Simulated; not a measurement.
CH₆NPSi (SMILES C[SiH]1NP1)

```xyz
10

C    -1.2343    0.4808   -0.7532
Si    0.1142   -0.6430   -0.1547
N     0.7601   -0.3110    1.4053
P     2.1651   -0.0679    0.3188
H    -2.2005    0.1659   -0.3496
H    -1.0378    1.5043   -0.4303
H    -1.2991    0.4611   -1.8436
H    -0.0962   -2.0617   -0.5375
H     0.8892   -0.9243    2.1940
H     2.0223    1.3444    0.1535
```

Geometry: PBE0-D4/def2-TZVP.

The calculation used an electronic-structure code, RKS PBE0-D4/def2-TZVPP.

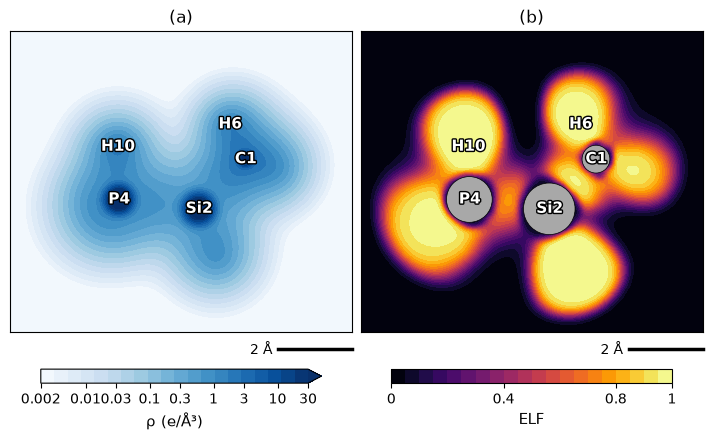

Figure 1. (a) total electron density; (b) electron localisation function on the plane of atoms Si2, P4 and H10. Grey discs cover the atomic cores in the ELF map.

**Describe what can be read from this map.**

- Atoms in the plane: C, Si, P and H.
- C–Si (1.85 Å): the density is about 0.99 e/Å³ at the midpoint; the ELF peaks at about 0.95 between the atoms, as expected for a shared electron pair.
- Si–P (2.18 Å): the density is about 0.68 e/Å³ at the midpoint, with its minimum of 0.61 e/Å³ about 0.8 Å from Si; the ELF peaks at about 0.75 between the atoms.
- C–H (1.09 Å): ρ at the midpoint is about 2 e/Å³; the ELF climbs to about 1 towards the hydrogen, as it does in any bond to H (an ordinary covalent bond to hydrogen).
- P–H (1.43 Å): ρ is about 1.1 e/Å³ halfway; the ELF climbs to about 1 towards the hydrogen.
- The ELF also peaks beside P4, away from the bonds: lone-pair regions.

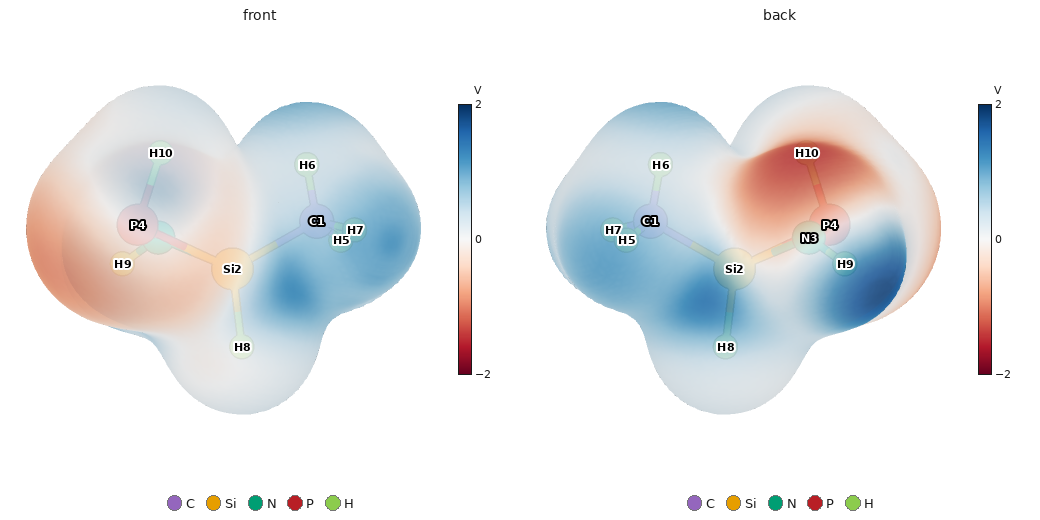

Figure 2. The molecular electrostatic potential painted on the density surface at 0.002 e/bohr³, seen from the front and from behind; red is negative and blue positive.

**Which sites attract a positive test charge, and which a negative one?**

A positive charge is drawn to the negative regions and a negative charge to the positive ones. The most negative region (about −1.3 V) lies over N3, the most positive (about +1.7 V) over H9. N3 is a likely acceptor of a hydrogen bond.

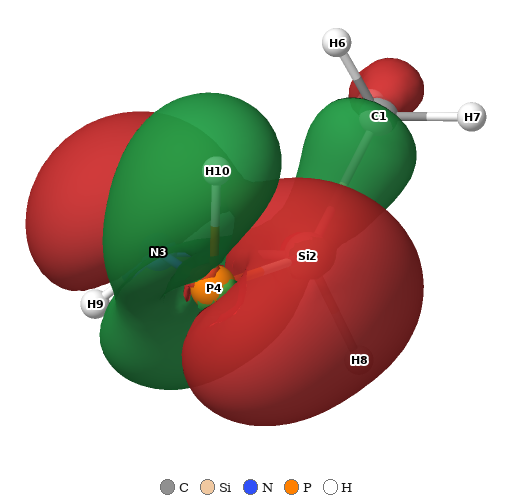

Figure 3. The HOMO at ±0.08 Å⁻³ᐟ² (green and red are the two phases), seen at an oblique angle.

**What is the character of this orbital?**

By Hirshfeld shares it lies mainly on N3 (about 40 %), P4 (about 30 %), Si2 (about 15 %) and H10 (about 5 %). Its energy is −6.81 eV.

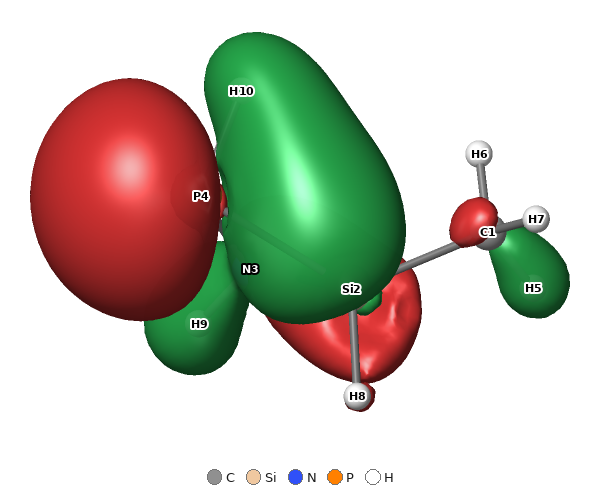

Figure 4. The HOMO−1 at ±0.08 Å⁻³ᐟ² (green and red are the two phases), seen across its widest extent.

**Where does this orbital lie, and at what energy?**

It lies mainly on P4 (about 60 %), Si2 (about 15 %) and N3 (about 10 %). Its energy is −6.98 eV.

Cost: the PBE0-D4/def2-TZVPP single point behind this (10 atoms in its input) took 7.5 s on 2 threads of Arm Neoverse N1. Launch command: `dft run in.yaml --threads 2 --pin off --events-out ev --progress --plain --max-ram 4352MiB`. The host was shared, so the time is rough. The program was a development build.
